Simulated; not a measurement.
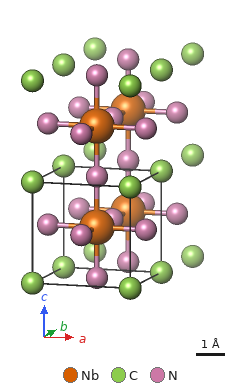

This is the input geometry for a relaxation of crystalline NbCN3 (a generated structure, set up in Pm-3m) (coarse preliminary run). Style: ball-and-stick. Shown: the cell of the calculation, repeated 1 × 2 × 2 with one cell outlined, slightly off an axis.

All numbers below come from DFT PBE, scalar-relativistic, plane waves, PAW.

The input:
```yaml
crystal:
  lattice:
    - [3.72767746, 0.0, 0.0]
    - [0.0, 3.72767746, 0.0]
    - [0.0, 0.0, 3.72767746]
  atoms:
    - { symbol: Nb, position: [0.5, 0.5, 0.5] }
    - { symbol: C, position: [0.0, 0.0, 0.0] }
    - { symbol: "N", position: [0.0, 0.5, 0.5] }
    - { symbol: "N", position: [0.5, 0.0, 0.5] }
    - { symbol: "N", position: [0.5, 0.5, 0.0] }
basis:
  ecutwfc: 420
kpoints:
  mp_grid: { grid: [6, 6, 6] }
hamiltonian:
  xc: pbe
scf:
  occupations: { method: gaussian, width: 0.1 }
  lower_state_search: "off"
output:
  forces: true
  stress: true
  eigenvalues: true
  populations: true
magnetization:
  spin_polarized: true
relax:
  adjacent_minimum: "off"
  f_tol: 0.04
  max_steps: 70
  cell: { stress_tol: 0.4 }
```

Run as
```bash
dft run input.yaml --threads 1 --pin off --max-ram 2560MiB --backend cpu --events-out ev --progress --plain --runs-dir out
```

### Where does the relaxation end?

After 4 accepted moves (6 points after the start) the energy has fallen by 470 meV per atom. All forces vanish by symmetry, so only the cell relaxes. Pressure: 57.96 GPa at the start and 0.31 GPa at the end. At 2 points the geometry stayed and the basis and grid were re-selected for the new cell (energy shift of 33.1 meV per atom at most each time). The atoms keep their places relative to the cell (all moves are under 0.005 Å). The volume changes by +30.5 %, with a = b = c 3.728 → 4.074 Å (+9.3 %). Among the contacts that change: Nb1–N3 1.864 → 2.037 Å. The space group stays Pm-3m (No. 221). The run may lie on a higher electronic state than the lowest, so the end point isn't shown to be the ground-state structure. The run took 49 s on 1 thread of Arm Neoverse V2 (shared host), peak memory 0.39 GiB.

History of the run:

```
step  E − E(0), meV/atom  pressure, GPa  volume, Å³/atom                      note
   0                0.00          57.96           10.360                          
   1             -360.36          20.50           11.950                          
   2             -433.61           3.00           13.043                          
   3             -434.99          -0.33           13.305                          
   4             -468.07           2.58           13.305  same geometry, new basis
   5             -469.30           0.30           13.523                          
   6             -469.98           0.31           13.523  same geometry, new basis
```

Final geometry:

```xyz
5
Lattice="4.0739 0.0000 0.0000 0.0000 4.0739 0.0000 0.0000 0.0000 4.0739" Properties=species:S:1:pos:R:3 pbc="T T T"
Nb    2.0370    2.0370    2.0370
C     0.0000    0.0000    0.0000
N     0.0000    2.0370    2.0370
N     2.0370    0.0000    2.0370
N     2.0370    2.0370    0.0000
```

After the run, drawn alike:

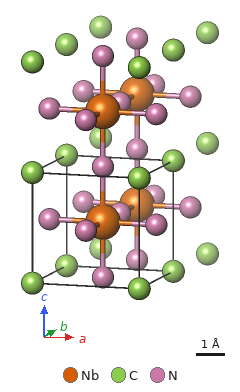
